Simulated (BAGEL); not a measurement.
# C2H5BO (SMILES BOC=C) at B3LYP/def2-SVP (density fitting with qzvpp-jkfit)

Aim: the energy change on altering one bond length of C2H5BO at B3LYP/def2-SVP (density fitting with qzvpp-jkfit), from 2 runs. 

Program for the calculation: BAGEL 1.2.2.

3 further runs of the same task are left out: 3 set aside as unsound or not needed.

**1. The structure to begin with**

C2H5BO: 9 atoms, total charge 0, spin state singlet. SMILES: `BOC=C`. The coordinates come from a PBE0-D4/def2-TZVP relaxation. This is one conformer, not always the lowest.

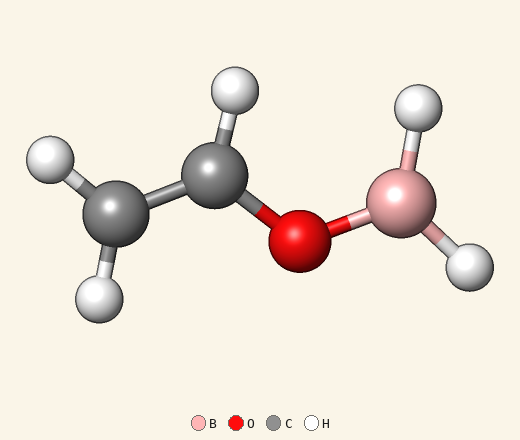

Viewed from a chosen angle; boron pink, oxygen red, carbon grey, hydrogen white.

**2. A single-point energy at B3LYP/def2-SVP (density fitting with qzvpp-jkfit)**

File dft.json:

```json
{ "bagel": [

{
  "title": "molecule",
  "basis": "svp",
  "df_basis": "qzvpp-jkfit",
  "angstrom": true,
  "geometry": [
    { "atom": "B", "xyz": [   -0.224500,    1.789200,   -0.267000 ] },
    { "atom": "O", "xyz": [    0.096200,    0.521900,   -0.603800 ] },
    { "atom": "C", "xyz": [    0.011700,   -0.509900,    0.286900 ] },
    { "atom": "C", "xyz": [    0.329600,   -1.745100,   -0.055400 ] },
    { "atom": "H", "xyz": [   -0.114900,    2.614700,   -1.121900 ] },
    { "atom": "H", "xyz": [   -0.597500,    2.033600,    0.847700 ] },
    { "atom": "H", "xyz": [   -0.332700,   -0.228700,    1.279200 ] },
    { "atom": "H", "xyz": [    0.251800,   -2.540000,    0.672900 ] },
    { "atom": "H", "xyz": [    0.668900,   -1.981800,   -1.055800 ] }
  ]
},
{ "title": "ks", "xc_func": "b3lyp" },
{ "title": "print", "file": "orbitals.molden", "orbitals": true }

]}
```

The run is started by

```bash
$ BAGEL_NUM_THREADS=1 BAGEL dft.json > dft.out
```

Output:

```text
* using 1 threads per process

  ===============================================================
  ===============================================================

  *** Geometry ***

  { "atom" : "B", "xyz" : [     -0.424244,      3.381098,     -0.504557 ] },
  { "atom" : "O", "xyz" : [      0.181792,      0.986248,     -1.141017 ] },
  { "atom" : "C", "xyz" : [      0.022110,     -0.963571,      0.542162 ] },
  { "atom" : "C", "xyz" : [      0.622854,     -3.297761,     -0.104691 ] },
  { "atom" : "H", "xyz" : [     -0.217130,      4.941067,     -2.120084 ] },
  { "atom" : "H", "xyz" : [     -1.129111,      3.842947,      1.601921 ] },
  { "atom" : "H", "xyz" : [     -0.628712,     -0.432180,      2.417338 ] },
  { "atom" : "H", "xyz" : [      0.475833,     -4.799904,      1.271597 ] },
  { "atom" : "H", "xyz" : [      1.264038,     -3.745059,     -1.995173 ] },

  Number of auxiliary basis functions:      392

  Since a DF basis is specified, we compute 2- and 3-index integrals:
    o Being stored without compression. Storage requirement is 0.021 GB

  Number of basis functions:       81
  Number of electrons      :       30

    * METHOD: MOLECULE                             0.15

  *** Kohn-Sham DFT ***

    * Removing 15880 points whose weight is below 1.00e-10
    * Grid points: 118274

  === Nuclear Repulsion ===
   104.8523411663

       - DIIS with orbital gradients will be used.

  === KS iteration (b3lyp / svp) ===
      0       -148.99045137          0.14842344           0.32
      1       -141.93904580          0.14382023           0.30
      2       -151.42785519          0.17209877           0.30
      3       -170.28933385          0.09290888           0.30
      4       -174.41579916          0.08249376           0.30
      5       -176.31254105          0.06168381           0.30
      6       -178.79660993          0.02897784           0.30
      7       -178.95615774          0.02338110           0.30
      8       -179.15094175          0.00530498           0.30
      9       -179.16354940          0.00233134           0.30
     10       -179.16561082          0.00061300           0.30
     11       -179.16577161          0.00009493           0.30
     12       -179.16577491          0.00003304           0.30
     13       -179.16577537          0.00000576           0.30
     14       -179.16577538          0.00000131           0.30
     15       -179.16577538          0.00000141           0.30
     16       -179.16577538          0.00000020           0.30
     17       -179.16577538          0.00000007           0.30
     18       -179.16577538          0.00000003           0.30
     19       -179.16577538          0.00000001           0.30
    * SCF iteration converged.

    * Permanent dipole moment:
           (    0.049445,     0.313516,    -0.350783) a.u.

    * METHOD: KS                                   6.70

    * METHOD: PRINT                                0.02

  ===============================================================
```

Wall time 7.2 s (1 thread of Arm Neoverse V1, shared host); peak memory 0.43 GiB.

**3. The distorted shape at the same level**

File dft.json:

```json
{ "bagel" : [

{
  "title" : "molecule",
  "basis" : "svp",
  "df_basis" : "qzvpp-jkfit",
  "angstrom" : "true",
  "geometry" : [
    { "atom" : "B", "xyz" : [      -0.319879,       2.159795,      -0.164300 ] },
    { "atom" : "O", "xyz" : [       0.000821,       0.892495,      -0.501100 ] },
    { "atom" : "C", "xyz" : [      -0.083679,      -0.139305,       0.389600 ] },
    { "atom" : "C", "xyz" : [       0.329600,      -1.745100,      -0.055400 ] },
    { "atom" : "H", "xyz" : [      -0.210279,       2.985295,      -1.019200 ] },
    { "atom" : "H", "xyz" : [      -0.692879,       2.404195,       0.950400 ] },
    { "atom" : "H", "xyz" : [      -0.428079,       0.141895,       1.381900 ] },
    { "atom" : "H", "xyz" : [       0.251800,      -2.540000,       0.672900 ] },
    { "atom" : "H", "xyz" : [       0.668900,      -1.981800,      -1.055800 ] }
  ]
},

{
  "title" : "ks",
  "xc_func" : "b3lyp"
},

{
  "title" : "print",
  "file" : "orbitals.molden",
  "orbitals" : "true"
}

]}
```

The run is started by

```bash
$ BAGEL_NUM_THREADS=1 BAGEL dft.json > dft.out
```

Output:

```text
* using 1 threads per process

  ===============================================================
  ===============================================================

  *** Geometry ***

  { "atom" : "B", "xyz" : [     -0.604484,      4.081421,     -0.310482 ] },
  { "atom" : "O", "xyz" : [      0.001551,      1.686571,     -0.946942 ] },
  { "atom" : "C", "xyz" : [     -0.158130,     -0.263248,      0.736237 ] },
  { "atom" : "C", "xyz" : [      0.622854,     -3.297761,     -0.104691 ] },
  { "atom" : "H", "xyz" : [     -0.397370,      5.641390,     -1.926009 ] },
  { "atom" : "H", "xyz" : [     -1.309352,      4.543270,      1.795996 ] },
  { "atom" : "H", "xyz" : [     -0.808952,      0.268143,      2.611413 ] },
  { "atom" : "H", "xyz" : [      0.475833,     -4.799904,      1.271597 ] },
  { "atom" : "H", "xyz" : [      1.264038,     -3.745059,     -1.995173 ] },

  Number of auxiliary basis functions:      392

  Since a DF basis is specified, we compute 2- and 3-index integrals:
    o Being stored without compression. Storage requirement is 0.021 GB

  Number of basis functions:       81
  Number of electrons      :       30

    * METHOD: MOLECULE                             0.15

  *** Kohn-Sham DFT ***

    * Removing 15164 points whose weight is below 1.00e-10
    * Grid points: 118990

  === Nuclear Repulsion ===
    98.3959583095

       - DIIS with orbital gradients will be used.

  === KS iteration (b3lyp / svp) ===
      0       -143.22540876          0.16004927           0.31
      1       -134.49276978          0.13794504           0.29
      2       -139.16440945          0.21488699           0.30
      3       -159.27327978          0.13964231           0.30
      4       -166.45029956          0.11568597           0.30
      5       -170.94398935          0.10790223           0.30
      6       -170.93296228          0.11621614           0.29
      7       -121.53464435          0.16038443           0.30
      8       -169.68647312          0.09855389           0.31
      9       -178.96202223          0.01573355           0.33
     10       -178.99006085          0.01507894           0.31
     11       -179.06053051          0.00651961           0.31
     12       -179.07661991          0.00095853           0.31
     13       -179.07705530          0.00043940           0.31
     14       -179.07713474          0.00012521           0.30
     15       -179.07714137          0.00000745           0.31
     16       -179.07714139          0.00000424           0.30
     17       -179.07714139          0.00000365           0.31
     18       -179.07714140          0.00000103           0.31
     19       -179.07714140          0.00000048           0.31
     20       -179.07714140          0.00000013           0.31
     21       -179.07714140          0.00000005           0.30
     22       -179.07714140          0.00000002           0.30
     23       -179.07714140          0.00000000           0.30
    * SCF iteration converged.

    * Permanent dipole moment:
           (    0.073249,     0.152537,    -0.336228) a.u.

    * METHOD: KS                                   7.95

    * METHOD: PRINT                                0.02

  ===============================================================
```

Wall time 8.4 s (1 thread of Arm Neoverse V1, shared host); peak memory 0.43 GiB.

**4. Outcome**

At B3LYP/def2-SVP (density fitting with qzvpp-jkfit):

```
                                                         quantity          value
                                        first shape: total energy  -179.16578 Eh
                                       first shape: dipole moment         1.20 D
                                         first shape: HOMO energy       -7.23 eV
                                         first shape: LUMO energy       -0.88 eV
                                       first shape: HOMO–LUMO gap        6.35 eV
                                    distorted shape: total energy  -179.07714 Eh
                                   distorted shape: dipole moment         0.96 D
                                     distorted shape: HOMO energy       -6.07 eV
                                     distorted shape: LUMO energy       -1.86 eV
                                   distorted shape: HOMO–LUMO gap        4.21 eV
energy change with the C3–C4 bond stretched from 1.321 to 1.717 Å       2.412 eV
```

What this shows: With the C3–C4 bond stretched from 1.321 to 1.717 Å the energy rises by 2.41 eV (233 kJ/mol). The first shape isn't relaxed at this level, so the change isn't measured from a minimum.
